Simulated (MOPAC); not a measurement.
**Geometry relaxation of CH$_{9}$FN$_{2}$OSi$_{2}$ (charge +1) (part 1 of 4)**

- system: CH$_{9}$FN$_{2}$OSi$_{2}$, charge +1, multiplicity 2
- method: PM6-D3H4, unrestricted, dispersion D3H4 (MOPAC 23.2.5)

The geometry was optimised with PM6-D3H4.

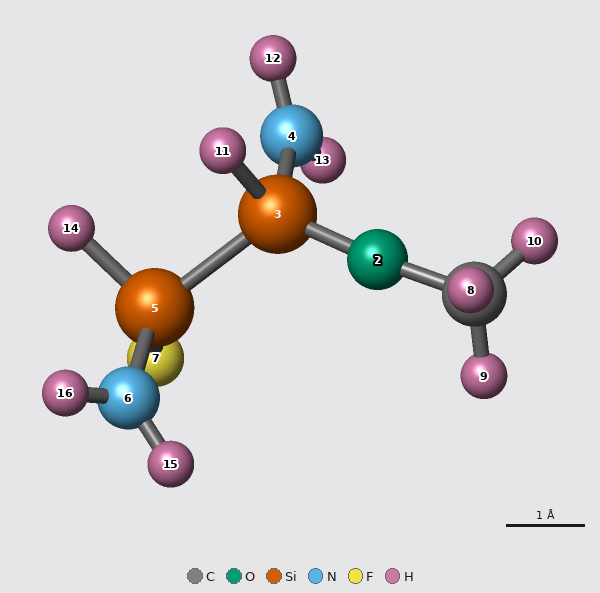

*The structure as given in the input (ball-and-stick view, seen at a tilt; atoms are numbered from 1 in the order of the input).*

Input (calc.mop):
```
PM6-D3H4 DISP UHF CHARGE=1 CYCLES=300 DOUBLET GNORM=0.05 AUX(PRECISION=6) T=10M THREADS=1
CH9FN2OSi2

C     -0.664681 1    -1.880141 1    -1.928944 1
O     -0.011120 1    -0.971756 1    -1.084981 1
Si     0.720912 1     0.173128 1    -0.303731 1
N      1.195408 1     1.592745 1    -1.157795 1
Si    -0.002755 1     0.831020 1     1.468488 1
N     -0.612415 1    -0.422362 1     2.485206 1
F     -1.001199 1     2.070100 1     1.366519 1
H     -0.289885 1    -2.892275 1    -1.650001 1
H     -1.756262 1    -1.768389 1    -1.733225 1
H     -0.394923 1    -1.606560 1    -2.974898 1
H      1.959408 1    -0.401022 1     0.256382 1
H      2.171509 1     1.854635 1    -1.314365 1
H      0.543510 1     2.240336 1    -1.604524 1
H      1.268924 1     1.289742 1     2.064850 1
H     -1.510137 1    -0.887220 1     2.347072 1
H     -0.135132 1    -0.737765 1     3.332206 1
```

Launch command:
```bash
mopac calc.mop
```

Output:
```
MOPAC v23.2.5
PM6-D3H4 CALCULATION RESULTS

 *  PM6-D3H4   - CORRECT DISPERSION AND HYDROGEN BOND TERMS USING THE D3H4 METHOD
 *  DOUBLET    - SPIN STATE DEFINED AS A DOUBLET
 *  UHF        - UNRESTRICTED HARTREE-FOCK CALCULATION
 *
 *
 *
 *                 CHARGE ON SYSTEM = +1
 *
 *
 *
 *  THREADS=1  - MULTI-THREADING NOT USED
 *  CYCLES=    - DO A MAXIMUM OF 300 STEPS
 *  GNORM      - EXIT WHEN GRADIENT NORM DROPS BELOW 0.050
 *  AUX        - OUTPUT AUXILIARY INFORMATION
 *  DISP       - PRINT DISPERSION AND HYDROGEN BOND ENERGIES
PM6-D3H4 DISP UHF CHARGE=1 CYCLES=300 DOUBLET GNORM=0.05 AUX(PRECISION=6) T=10M THREADS=1
 CH9FN2OSi2

   ATOM   CHEMICAL          X               Y               Z
  NUMBER   SYMBOL      (ANGSTROMS)     (ANGSTROMS)     (ANGSTROMS)

     1       C         -0.66468100  *  -1.88014100  *  -1.92894400  *
     2       O         -0.01112000  *  -0.97175600  *  -1.08498100  *
     3      Si          0.72091200  *   0.17312800  *  -0.30373100  *
     4       N          1.19540800  *   1.59274500  *  -1.15779500  *
     5      Si         -0.00275500  *   0.83102000  *   1.46848800  *
     6       N         -0.61241500  *  -0.42236200  *   2.48520600  *
     7       F         -1.00119900  *   2.07010000  *   1.36651900  *
     8       H         -0.28988500  *  -2.89227500  *  -1.65000100  *
     9       H         -1.75626200  *  -1.76838900  *  -1.73322500  *
    10       H         -0.39492300  *  -1.60656000  *  -2.97489800  *
    11       H          1.95940800  *  -0.40102200  *   0.25638200  *
    12       H          2.17150900  *   1.85463500  *  -1.31436500  *
    13       H          0.54351000  *   2.24033600  *  -1.60452400  *
    14       H          1.26892400  *   1.28974200  *   2.06485000  *
    15       H         -1.51013700  *  -0.88722000  *   2.34707200  *
    16       H         -0.13513200  *  -0.73776500  *   3.33220600  *

          CARTESIAN COORDINATES

    NO.       ATOM           X           Y           Z

     1         C         -0.6647     -1.8801     -1.9289
     2         O         -0.0111     -0.9718     -1.0850
     3        Si          0.7209      0.1731     -0.3037
     4         N          1.1954      1.5927     -1.1578
     5        Si         -0.0028      0.8310      1.4685
     6         N         -0.6124     -0.4224      2.4852
     7         F         -1.0012      2.0701      1.3665
     8         H         -0.2899     -2.8923     -1.6500
     9         H         -1.7563     -1.7684     -1.7332
    10         H         -0.3949     -1.6066     -2.9749
    11         H          1.9594     -0.4010      0.2564
    12         H          2.1715      1.8546     -1.3144
    13         H          0.5435      2.2403     -1.6045
    14         H          1.2689      1.2897      2.0648
    15         H         -1.5101     -0.8872      2.3471
    16         H         -0.1351     -0.7378      3.3322

           Empirical Formula: C H9 N2 O Si2 F  =    16 atoms

      MOLECULAR POINT GROUP   :   C1

 DOUBLET STATE CALCULATION

          UHF CALCULATION, NO. OF ALPHA ELECTRONS =   22
                           NO. OF BETA  ELECTRONS =   21

          Geometry optimization using EF

          DIAGONAL MATRIX USED AS START HESSIAN
```

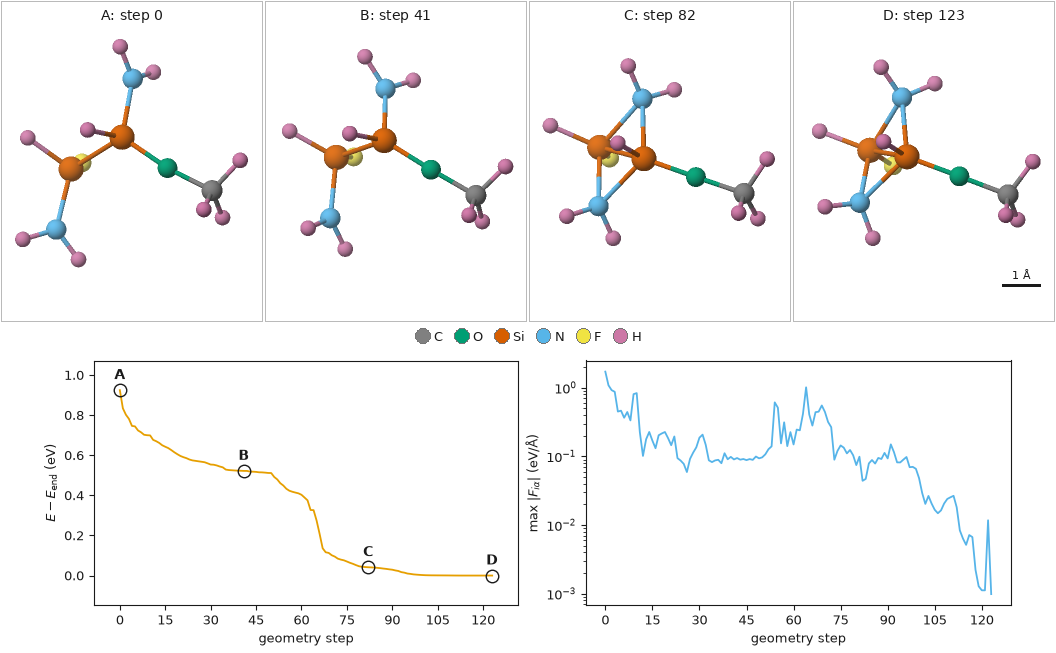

*Frames of the relaxation (ball-and-stick view, seen at a tilt) above the curves, on which the letters mark them (steps are counted from 0).*

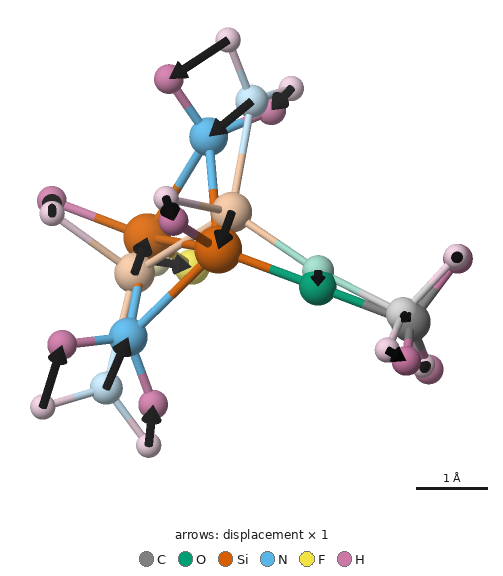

*Start (faint) and end (solid) with the displacements as black arrows, at true length (ball-and-stick view, seen at a tilt). The two geometries are laid on each other by the best rigid fit.*

The energy falls by 0.925 eV in 123 geometry steps. Largest force component: 1.7 eV/Å at the start, 0.00099 eV/Å at the end. The largest move after the best rigid fit is that of H16, 1.03 Å. By element the largest moves are H 1.03 Å, N 0.88 Å, Si 0.66 Å, F 0.56 Å, O 0.23 Å, C 0.18 Å. Distances before and after: Si3–N6 3.148 → 1.898 Å, N4–Si5 2.985 → 1.875 Å, Si3–N4 1.723 → 1.898 Å, Si5–N6 1.725 → 1.875 Å. New bonds form: N4–Si5 (2.99 → 1.87 Å), Si3–N6 (3.15 → 1.90 Å). Among the angles that change: Si3–Si5–N6 114.0° → 55.8°, N4–Si3–Si5 105.3° → 54.8°, Si3–Si5–H14 98.4° → 126.3°. (Atoms are counted from 1 in the order of the input.)

```
 CYCLE:     1 TIME:   0.023 TIME LEFT: 10.00M  GRAD.:    77.305 HEAT: -15.66339
 CYCLE:     2 TIME:   0.023 TIME LEFT: 10.00M  GRAD.:    63.184 HEAT: -17.75137
 CYCLE:     3 TIME:   0.016 TIME LEFT: 10.00M  GRAD.:    47.750 HEAT: -18.48862
 CYCLE:     4 TIME:   0.008 TIME LEFT: 10.00M  GRAD.:    46.353 HEAT: -18.96401
 CYCLE:     5 TIME:   0.023 TIME LEFT: 10.00M  GRAD.:    21.545 HEAT: -19.77421
 CYCLE:     6 TIME:   0.008 TIME LEFT: 10.00M  GRAD.:    33.087 HEAT: -19.82877
 CYCLE:     7 TIME:   0.016 TIME LEFT: 10.00M  GRAD.:    16.685 HEAT: -20.29554
 CYCLE:     8 TIME:   0.008 TIME LEFT: 10.00M  GRAD.:    19.935 HEAT: -20.50797
 CYCLE:     9 TIME:   0.016 TIME LEFT: 10.00M  GRAD.:    18.280 HEAT: -20.79408
 CYCLE:    10 TIME:   0.008 TIME LEFT: 10.00M  GRAD.:    32.206 HEAT: -20.84538
[... 104 lines of further cycles ...]
 CYCLE:   115 TIME:   0.008 TIME LEFT:  9.98M  GRAD.:     0.366 HEAT: -36.98870
 CYCLE:   116 TIME:   0.016 TIME LEFT:  9.97M  GRAD.:     0.376 HEAT: -36.98895
 CYCLE:   117 TIME:   0.008 TIME LEFT:  9.97M  GRAD.:     0.392 HEAT: -36.98926
 CYCLE:   118 TIME:   0.008 TIME LEFT:  9.97M  GRAD.:     0.286 HEAT: -36.98950
 CYCLE:   119 TIME:   0.008 TIME LEFT:  9.97M  GRAD.:     0.126 HEAT: -36.98968
 CYCLE:   120 TIME:   0.016 TIME LEFT:  9.97M  GRAD.:     0.090 HEAT: -36.98971
 CYCLE:   121 TIME:   0.008 TIME LEFT:  9.97M  GRAD.:     0.069 HEAT: -36.98970
 CYCLE:   122 TIME:   0.016 TIME LEFT:  9.97M  GRAD.:     0.059 HEAT: -36.98973
 CYCLE:   123 TIME:   0.008 TIME LEFT:  9.97M  GRAD.:     0.620 HEAT: -36.98723
 CYCLE:   124 TIME:   0.016 TIME LEFT:  9.97M  GRAD.:     0.046 HEAT: -36.98975

     GRADIENT =  0.04551 IS LESS THAN CUTOFF =  0.05000

 -------------------------------------------------------------------------------
 PM6-D3H4 DISP UHF CHARGE=1 CYCLES=300 DOUBLET GNORM=0.05 AUX(PRECISION=6) T=10M THREADS=1
 CH9FN2OSi2

     GEOMETRY OPTIMISED USING EIGENVECTOR FOLLOWING (EF).
     SCF FIELD WAS ACHIEVED

                              PM6-D3H4 CALCULATION

          FINAL HEAT OF FORMATION =        -36.98975 KCAL/MOL =    -154.76511 KJ/MOL

          TOTAL ENERGY            =     -34838.41761 KCAL/MOL = ELECTRONIC ENERGY + CORE-CORE REPULSION
          ENERGY OF ATOMS         =      34794.11794 KCAL/MOL
                              SUM =        -44.29967 KCAL/MOL
          DISPERSION ENERGY       =         -1.62746 KCAL/MOL
          H - H CORRECTION ENERGY =          8.93738 KCAL/MOL
                              SUM =        -36.98975 KCAL/MOL = FINAL HEAT OF FORMATION

          TOTAL ENERGY            =      -1510.73677 EV
          ELECTRONIC ENERGY       =      -5510.59649 EV
          CORE-CORE REPULSION     =       3999.85972 EV
          COSMO AREA              =        161.62 SQUARE ANGSTROMS
          COSMO VOLUME            =        159.19 CUBIC ANGSTROMS

          GRADIENT NORM           =          0.04551          =       0.01138 PER ATOM
          IONIZATION POTENTIAL    =         11.009804 EV
          ALPHA SOMO LUMO (EV)    =        -11.010 -4.270
          BETA  SOMO LUMO (EV)    =        -14.807 -5.146
          NO. OF ALPHA ELECTRONS  =         22
          NO. OF BETA  ELECTRONS  =         21
          MOLECULAR WEIGHT        =        140.2643         POINT GROUP:  C1

          MOLECULAR DIMENSIONS (Angstroms)

            Atom       Atom       Distance
            H    14    H     8     6.59467
            H    13    H    16     4.58728
            H    11    F     7     3.89897

          SCF CALCULATIONS        =        138

          WALL-CLOCK TIME         =      1.602 SECONDS
          COMPUTATION TIME        =      1.484 SECONDS

   ATOM   CHEMICAL          X               Y               Z
  NUMBER   SYMBOL      (ANGSTROMS)     (ANGSTROMS)     (ANGSTROMS)

     1       C         -0.88429908  *  -1.81697525  *  -1.98780504  *
     2       O         -0.11865295  *  -1.11539394  *  -1.01690143  *
     3      Si          0.66221082  *  -0.32372373  *   0.04085729  *
     4       N          1.11219460  *   1.47732726  *  -0.35317476  *
     5      Si          0.06748167  *   1.38443526  *   1.20066022  *
     6       N          0.03661632  *  -0.38062224  *   1.83160005  *
     7       F         -1.33085617  *   2.07128331  *   1.09709281  *
     8       H         -0.60850680  *  -2.89331810  *  -1.87593072  *
     9       H         -1.95553898  *  -1.62182242  *  -1.74944187  *
    10       H         -0.58317997  *  -1.40491527  *  -2.97977313  *
    11       H          1.97735438  *  -0.92695095  *   0.17552268  *
    12       H          2.11961217  *   1.78661173  *  -0.29513332  *
    13       H          0.68123947  *   1.90297087  *  -1.21174391  *
    14       H          0.87977559  *   2.07967152  *   2.19150787  *
    15       H         -0.89932708  *  -0.82767356  *   1.99940787  *
    16       H          0.69321548  *  -0.67792217  *   2.60261108  *

                             CARTESIAN COORDINATES

   1    C       -0.884299080    -1.816975254    -1.987805041
   2    O       -0.118652947    -1.115393937    -1.016901434
   3   Si        0.662210822    -0.323723734     0.040857287
   4    N        1.112194601     1.477327256    -0.353174758
   5   Si        0.067481668     1.384435259     1.200660222
   6    N        0.036616323    -0.380622237     1.831600052
   7    F       -1.330856171     2.071283311     1.097092807
   8    H       -0.608506798    -2.893318096    -1.875930720
   9    H       -1.955538976    -1.621822420    -1.749441875
  10    H       -0.583179969    -1.404915266    -2.979773131
  11    H        1.977354381    -0.926950954     0.175522682
  12    H        2.119612169     1.786611734    -0.295133324
  13    H        0.681239468     1.902970870    -1.211743910
  14    H        0.879775587     2.079671520     2.191507866
  15    H       -0.899327076    -0.827673561     1.999407865
  16    H        0.693215481    -0.677922169     2.602611076

           Empirical Formula: C H9 N2 O Si2 F  =    16 atoms

      MOLECULAR POINT GROUP   :   C1

          ALPHA EIGENVALUES
 -44.73557 -36.04802 -35.46759 -34.33489 -29.20187 -23.90686 -22.08306 -21.95239
 -21.32353 -20.24712 -20.21333 -20.07237 -19.62270 -19.50126 -19.39743 -18.45407
 -16.59449 -16.44748 -16.09776 -15.98272 -15.05793 -11.00980  -4.26968  -3.66819
  -3.61933  -3.44856  -3.12056  -2.84635  -2.66423  -2.43894  -2.26939  -1.82262
  -1.67139  -1.37387  -1.24746  -1.05046  -0.18407   0.63954   0.80934   1.09601
   1.12306   1.50819   1.52936   1.55578   1.58252   1.60590   2.11516

           BETA EIGENVALUES
 -44.69619 -35.79908 -35.22184 -34.28496 -29.15827 -23.70582 -21.97098 -21.80037
 -21.13730 -20.17421 -20.15655 -19.98140 -19.50435 -19.47668 -19.04203 -18.27603
 -16.44078 -16.24072 -15.90576 -15.88950 -14.80738  -5.14591  -4.14054  -3.51259
  -3.43665  -3.24321  -3.05856  -2.82631  -2.52208  -2.35864  -1.88188  -1.72955
  -1.63004  -1.26023  -1.15280  -0.93929  -0.04549   0.85487   0.99176   1.29731
   1.32200   1.56353   1.57509   1.59949   1.77075   1.86930   2.16575

              NET ATOMIC CHARGES AND DIPOLE CONTRIBUTIONS

  ATOM NO.   TYPE          CHARGE      No. of ELECS.   s-Pop       p-Pop       d-Pop
    1          C          -0.110238        4.1102     1.12046     2.98977
    2          O          -0.400737        6.4007     1.60539     4.79535
    3         Si           0.489126        3.5109     1.02138     1.29820     1.19130
    4          N          -0.487495        5.4875     1.50695     3.98054
    5         Si           0.688512        3.3115     1.03347     1.18204     1.09598
    6          N          -0.487493        5.4875     1.50697     3.98053
    7          F          -0.283389        7.2834     1.92727     5.35612
    8          H           0.168258        0.8317     0.83174
    9          H           0.159629        0.8404     0.84037
   10          H           0.163245        0.8368     0.83675
   11          H           0.006490        0.9935     0.99351
   12          H           0.268098        0.7319     0.73190
   13          H           0.279788        0.7202     0.72021
   14          H          -0.001702        1.0017     1.00170
   15          H           0.279799        0.7202     0.72020
   16          H           0.268109        0.7319     0.73189
 DIPOLE           X         Y         Z       TOTAL
 POINT-CHG.     2.494    -1.763    -0.257     3.065
 HYBRID        -0.921     0.453    -0.075     1.029
 SUM            1.573    -1.310    -0.333     2.074

          ATOMIC ORBITAL ELECTRON POPULATIONS

     Atom    s        px        py        pz      x^2-y^2     xz        z^2       yz        xy
    1  C   1.12046   1.01478   1.04344   0.93155
    2  O   1.60539   1.62241   1.63050   1.54244
    3 Si   1.02138   0.52663   0.41715   0.35442   0.24451   0.17085   0.31117   0.19077   0.27400
    4  N   1.50695   1.23087   1.43086   1.31881
    5 Si   1.03347   0.31357   0.39369   0.47478   0.22404   0.26861   0.12064   0.27891   0.20378
    6  N   1.50697   1.22870   1.42453   1.32730
    7  F   1.92727   1.69010   1.81032   1.85570
    8  H   0.83174
    9  H   0.84037
   10  H   0.83675
   11  H   0.99351
   12  H   0.73190
   13  H   0.72021
   14  H   1.00170
   15  H   0.72020
   16  H   0.73189

                    (SZ)    =    0.500000
                    (S**2)  =    0.755134

          ATOMIC ORBITAL SPIN POPULATIONS

    Atom   Total    s     px     py     pz   x^2-y^2  xz     z^2    yz     xy
         Atomic
    1  C  0.0065  0.000  0.001  0.002  0.003
    2  O  0.0174  0.007  0.004  0.005  0.001
    3 Si  0.2530  0.052  0.089  0.026 -0.006  0.001  0.014  0.004  0.020  0.053
    4  N  0.1197  0.057  0.019  0.025  0.018
    5 Si  0.2630  0.057  0.034  0.029  0.058  0.024 -0.003 -0.003  0.068 -0.001
    6  N  0.1197  0.057  0.005  0.021  0.037
    7  F  0.0144  0.001  0.004  0.009  0.000
    8  H  0.0005  0.001
    9  H -0.0005 -0.001
   10  H -0.0001 -0.000
   11  H  0.0552  0.055
   12  H  0.0506  0.051
   13  H -0.0035 -0.004
   14  H  0.0571  0.057
   15  H -0.0035 -0.003
   16  H  0.0506  0.051

 *                    *
 * JOB ENDED NORMALLY *
 *                    *

 TOTAL JOB TIME:             1.61 SECONDS

 == MOPAC DONE ==
```

Trajectory as extended XYZ (Å, eV, eV/Å), 50 of the 124 frames kept, from step=0 to step=123:
```
16
Properties=species:S:1:pos:R:3:forces:R:3 step=0 energy=-0.67923
C    -0.6647   -1.8801   -1.9289   -0.3376  -0.2711  -0.2769
O    -0.0111   -0.9718   -1.0850    0.3239   0.5813   0.7956
Si    0.7209    0.1731   -0.3037    0.8169  -0.1118  -1.5308
N     1.1954    1.5927   -1.1578   -0.8084  -0.4818   0.7507
Si   -0.0028    0.8310    1.4685   -0.2039   0.2623   1.7203
N    -0.6124   -0.4224    2.4852    0.1336   0.4584  -1.1224
F    -1.0012    2.0701    1.3665    0.2648  -0.3753  -0.2998
H    -0.2899   -2.8923   -1.6500    0.0469  -0.0718   0.0253
H    -1.7563   -1.7684   -1.7332   -0.0657  -0.0171  -0.0159
H    -0.3949   -1.6066   -2.9749    0.0338   0.0223  -0.0835
H     1.9594   -0.4010    0.2564   -0.2397  -0.1888   0.1185
H     2.1715    1.8546   -1.3144    0.2850   0.0802   0.0301
H     0.5435    2.2403   -1.6045   -0.0326   0.1720  -0.2767
H     1.2689    1.2897    2.0648   -0.1666   0.1034  -0.1876
H    -1.5101   -0.8872    2.3471   -0.2377  -0.0933   0.1527
H    -0.1351   -0.7378    3.3322    0.1873  -0.0687   0.2004
16
Properties=species:S:1:pos:R:3:forces:R:3 step=3 energy=-0.82236
C    -0.6806   -1.8849   -1.9401    0.0053  -0.1496   0.4417
O    -0.0223   -0.9783   -1.0702    0.2633   0.3790   0.4017
Si    0.7553    0.1586   -0.3286   -0.1418   0.4750  -0.7770
N     1.1688    1.6174   -1.1510   -0.1163  -0.8737   0.7104
Si    0.0032    0.8614    1.5470    0.1395  -0.1544  -0.2074
N    -0.6166   -0.4365    2.4417    0.2324  -0.1674   0.5215
F    -0.9923    2.0520    1.3204   -0.0136   0.0546  -0.1548
H    -0.2914   -2.8943   -1.6480   -0.0623   0.0064  -0.0608
H    -1.7649   -1.7677   -1.7306   -0.1394  -0.0384  -0.0579
H    -0.3966   -1.6035   -2.9654    0.0566   0.0878  -0.3536
H     1.9404   -0.4198    0.2558    0.1637  -0.2531   0.1617
H     2.1717    1.8519   -1.2875   -0.1005   0.1246   0.0322
H     0.5432    2.2491   -1.6370   -0.1150   0.2427  -0.2381
H     1.2694    1.3100    2.0738    0.1368   0.2183   0.1466
H    -1.5244   -0.8948    2.3637   -0.1852  -0.0548  -0.0613
H    -0.1273   -0.7412    3.3325   -0.1235   0.1030  -0.5049
```
